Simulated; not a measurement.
# Run report: Eu₉Ag₈, single-point calculation

Eu₉Ag₈ (defect cell, 17 atoms in the cell), computed with DFT, PBEsol, plane waves, PAW.

The run did not end well. Figures and captions count atoms from 1; the log counts them from 0 in places.

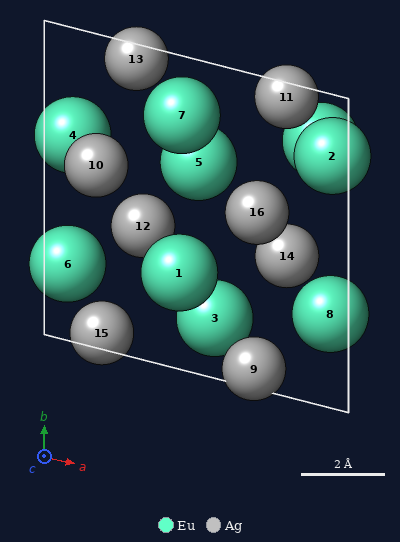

**Figure 1.** The structure (spheres-only view of the cell of the calculation, along the c axis; atoms are numbered from 1 in the order of the input). An atom can appear more than once, as a periodic image.

The input:
```yaml
crystal:
  lattice:
    - [0.0, -4.6702381081, 6.0209457468]
    - [0.0, -4.6702381081, -6.0209457468]
    - [7.7016917702, 0.0, 0.0]
  atoms:
    - { symbol: Eu, position: [0.4439515319, 0.3076608534, 0.8270988688], spin: 7.5 }
    - { symbol: Eu, position: [0.9472621521, 0.8042556811, 0.7680971917], spin: 7.5 }
    - { symbol: Eu, position: [0.5601066763, 0.1915180878, 0.3206464718], spin: 7.5 }
    - { symbol: Eu, position: [0.0932874251, 0.6581780343, 0.3725022854], spin: 7.5 }
    - { symbol: Eu, position: [0.5072912966, 0.6753003495, 0.1837546986], spin: 7.5 }
    - { symbol: Eu, position: [0.0763897293, 0.244413176, 0.183695638], spin: 7.5 }
    - { symbol: Eu, position: [0.4522765998, 0.8109103721, 0.6906235436], spin: 7.5 }
    - { symbol: Eu, position: [0.9407177291, 0.2993947382, 0.6906777462], spin: 7.5 }
    - { symbol: Ag, position: [0.6891293644, 0.0625241945, 0.9683621481] }
    - { symbol: Ag, position: [0.1705106238, 0.5811694265, 0.9560726222] }
    - { symbol: Ag, position: [0.7963409994, 0.9553642242, 0.4662706441] }
    - { symbol: Ag, position: [0.3244458046, 0.4271221639, 0.4906828078] }
    - { symbol: Ag, position: [0.3029059294, 0.9539445808, 0.0430857633] }
    - { symbol: Ag, position: [0.7976758501, 0.448776237, 0.0430936121] }
    - { symbol: Ag, position: [0.18910192, 0.0521780707, 0.5082484004] }
    - { symbol: Ag, position: [0.6993767332, 0.562522868, 0.5082285354] }
    - { symbol: Eu, position: [0.9086758692, 0.8430381482, 0.1413284075], spin: 6.0 }
basis:
  ecutwfc: 420
  xc_grid: 2
kpoints:
  mp_grid: { grid: [3, 3, 3], shift: [0.0, 0.0, 0.0] }
hamiltonian:
  xc: pbesol
scf:
  occupations: { method: gaussian, width: 0.05 }
  lower_state_search: "off"
  mixing: { algorithm: broyden, beta: 1.0, ndim: 1, preconditioner: none }
  max_iter: 60
output:
  forces: true
  eigenvalues: true
magnetization:
  spin_polarized: true
```

Hardware: 8 threads of Intel Xeon (Sapphire Rapids), 32 GiB of memory available, shared host.

Launch command:
```bash
dft run input.yaml --threads 8 --pin off --max-ram 14336MiB --backend cpu --events-out ev --progress --plain --runs-dir out
```

Log:
```
Engine: dft, x86_64-unknown-linux-gnu
Pseudopotentials: kind: paw
Pseudopotential: Eu, paw, valence charge 17, recommended cutoff 420 eV (normal), Eu.paw
Pseudopotential: Ag, paw, valence charge 19, recommended cutoff 420 eV (normal), Ag.paw
Functional definition: PBEsol
  exchange = pbesol_x
  correlation = pbesol_c
Crystal: 17 atoms, lattice volume = 433.132 Å³
Basis set: ecut = 420 eV, 8479 PW (Γ), exchange–correlation on 108×108×108 points (8 copies of the dense FFT grid, shifted against one another)
Bands: 223, of which v1, the nominal top of the filled ones, is band 153 counted from 1 (152 counted from 0)
Symmetry: 1 space group operations
Space group: P1 (ITA 1), of the structure as read, at distance tolerance 7.6e-5 Å
Magnetic group: BNS 1.1 (UNI 1), of the structure as read, at distance tolerance 7.6e-5 Å
k-points: 14 of 27 (time reversal used)
Non-local potential: Eu, projectors of the file, l = 0: 3, l = 1: 2, l = 2: 2, l = 3: 3
Non-local potential: Ag, projectors of the file, l = 0: 3, l = 1: 2, l = 2: 2, l = 3: 1
PAW form: soft (Blöchl's): semilocal exchange-correlation on the pseudo side does not see the compensation charge
PAW frozen core: Eu, regenerated for the run's functional, and the local potential with it (the file was generated under x = pbe(κ = 0.804, μ = 0.2195149727645171), c = pbe(β = 0.06672455060314922))
PAW frozen core: Ag, regenerated for the run's functional, and the local potential with it (the file was generated under x = pbe(κ = 0.804, μ = 0.2195149727645171), c = pbe(β = 0.06672455060314922))
PAW one-centre angular grid: Eu, 590 points (default); XC on 64 Gauss nodes
PAW one-centre angular grid: Ag, 590 points (default); XC on 64 Gauss nodes
Initial density: superposition of atomic densities (chi_scale 0.1, normalization cell)
Starting moments: Σ|m| = 66 μB on 9 of 17 sites
Initial wavefunctions: pseudopotential atomic-orbital guess
Functional: x = pbesol(κ = 0.804, μ = 0.12345679012345678), c = pbesol(β = 0.046)
SCF iter   1: F=—  HF=-138153.643403 eV  |F-HF|=—  |Δ(HF+E_count)|=         —  Δρ=2.87e-1 (↑2.87e-1 ↓2.10e-1)  dr2=1.01e2  dr2_m=2.36e2  M=69.301 μB ∫|m|=70.578 μB  β_m=1.00  ethr=3.10e-3  ⟨swp⟩=4.4  Hψ=18136  notcnv=0  defer=369
SCF iter   2: F=—  HF=-138833.717542 eV  |F-HF|=—  |Δ(HF+E_count)|=    6.80e2  Δρ=8.62e-1 (↑8.62e-1 ↓1.47e-1)  dr2=5.11e3  dr2_m=6.71e2  M=14.755 μB ∫|m|=15.014 μB  β_m=1.00  ethr=3.10e-3  ⟨swp⟩=13.2  Hψ=26830  notcnv=0  defer=965  κ⁻¹=1.0e0(r=1)
SCF iter   3: F=—  HF=-138373.878831 eV  |F-HF|=—  |Δ(HF+E_count)|=    4.60e2  Δρ=5.58e-1 (↑5.58e-1 ↓4.68e-1)  dr2=5.38e3  dr2_m=6.92e1  M=0.807 μB ∫|m|=1.021 μB  β_m=1.00  ethr=3.10e-3  ⟨swp⟩=11.7  Hψ=30739  notcnv=0  defer=993  κ⁻¹=1.0e0(r=1)
SCF iter   4: F=—  HF=-149640.015926 eV  |F-HF|=—  |Δ(HF+E_count)|=    1.13e4  Δρ=1.28e0 (↑1.28e0 ↓1.28e0)  dr2=5.51e4  dr2_m=3.57e-2  M=0.059 μB ∫|m|=0.128 μB  β_m=1.00  ethr=3.10e-3  ⟨swp⟩=26.5  Hψ=138425  notcnv=0  defer=1157  κ⁻¹=1.0e0(r=1)
SCF iter   5: F=—  HF=-148513.501299 eV  |F-HF|=—  |Δ(HF+E_count)|=    1.13e3  Δρ=8.98e-1 (↑8.98e-1 ↓8.98e-1)  dr2=4.10e4  dr2_m=1.14e-4  M=-0.005 μB ∫|m|=0.021 μB  β_m=1.00  ethr=3.10e-3  ⟨swp⟩=20.6  Hψ=118575  notcnv=0  defer=1565  κ⁻¹=1.0e0(r=1)
SCF iter   6: F=—  HF=-201247.340959 eV  |F-HF|=—  |Δ(HF+E_count)|=    5.27e4  Δρ=1.99e0 (↑1.99e0 ↓1.99e0)  dr2=1.42e5  dr2_m=7.03e-4  M=-0.041 μB ∫|m|=0.058 μB  β_m=1.00  ethr=3.10e-3  ⟨swp⟩=46.0  Hψ=309340  notcnv=397  defer=1960  κ⁻¹=1.0e0(r=1)
```

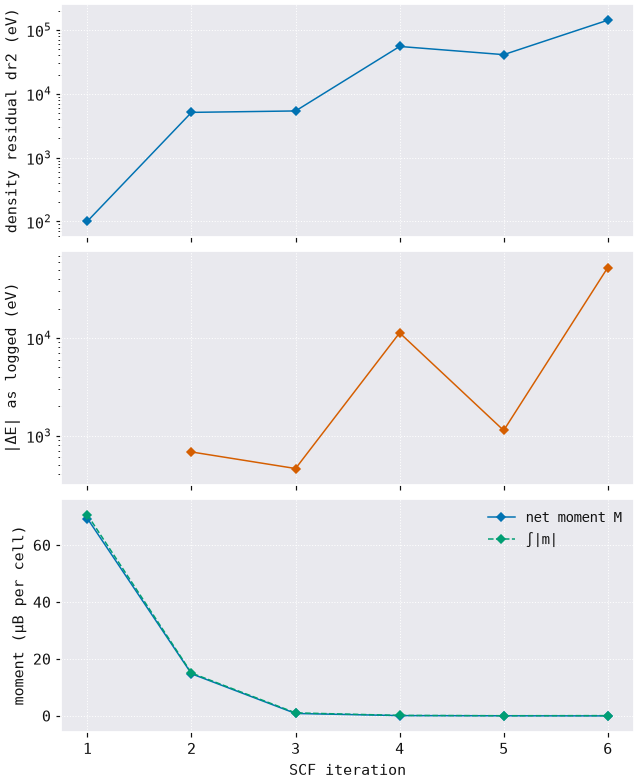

**Figure 2.** Convergence of the self-consistent field: density residual dr2, size of the energy change and magnetic moment against the SCF iteration. The run ended after 6 iterations. The net moment goes from 69.3 to 0.0 μB per cell.

Outcome:

| quantity | value |
| --- | --- |
| outcome | stopped at the time limit |
| wall time | 2.1 min (CPU time 17 min) |
| peak memory | 4.9 GiB |

What went wrong:

The input was spoiled on purpose: mixing far too strong (`scf.mixing`). Undamped mixing lets the charge slosh. The run was cut off by its time limit, so the output is incomplete.
